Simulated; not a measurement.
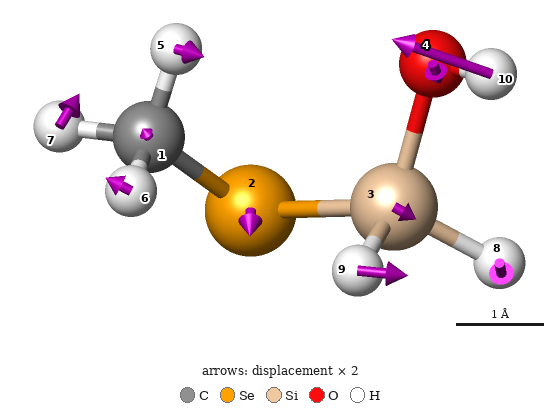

A relaxation of CH$_{6}$OSeSi (coarse preliminary run). The starting structure is drawn; purple arrows show the displacements, 2 times their true length. The two geometries are superimposed by the best rigid fit.

Style: ball-and-stick. Shown at a tilt.

The start comes from a force field.

Level of theory: RKS PBE-D4/def2-SVP. Set-up: force threshold 0.03 eV/Å; at most 200 steps.

Question: Atoms of which element are displaced furthest, and by how much?

Answer: Hydrogen: up to 0.64 Å, against 0.19 Å for selenium.

Question: What happened in the run?

Answer: Over 10 accepted moves (11 points after the start) the energy falls by 0.340 eV. The largest force component goes from 3.3 to 0.016 eV/Å. The line search rejected the trial step at point 8 of the run, counted from 0. The atom that moves furthest after the best rigid fit is H10 (0.64 Å). Largest moves by element: H 0.64 Å, Se 0.19 Å, O 0.18 Å, Si 0.15 Å, C 0.07 Å. Some distances before and after: Si3–O4 1.777 → 1.688 Å, C1–Se2 1.914 → 1.980 Å, C1–H7 1.150 → 1.106 Å, O4–H10 0.938 → 0.973 Å. Bond angles that change, for instance: Si3–O4–H10 104.1° → 113.7°, Se2–Si3–H8 112.2° → 104.6°, H6–C1–H7 103.8° → 109.6°. Among other motions, groups turn about Si3–O4 by about 55°.

Run time: the run behind this (10 atoms in its input) took 13 s of wall time on 4 threads of Arm Neoverse V2. Command: `dft run in.yaml --threads 4 --pin off --events-out ev --progress --plain --max-ram 10444MiB`. The host was shared, and the program was a development build.
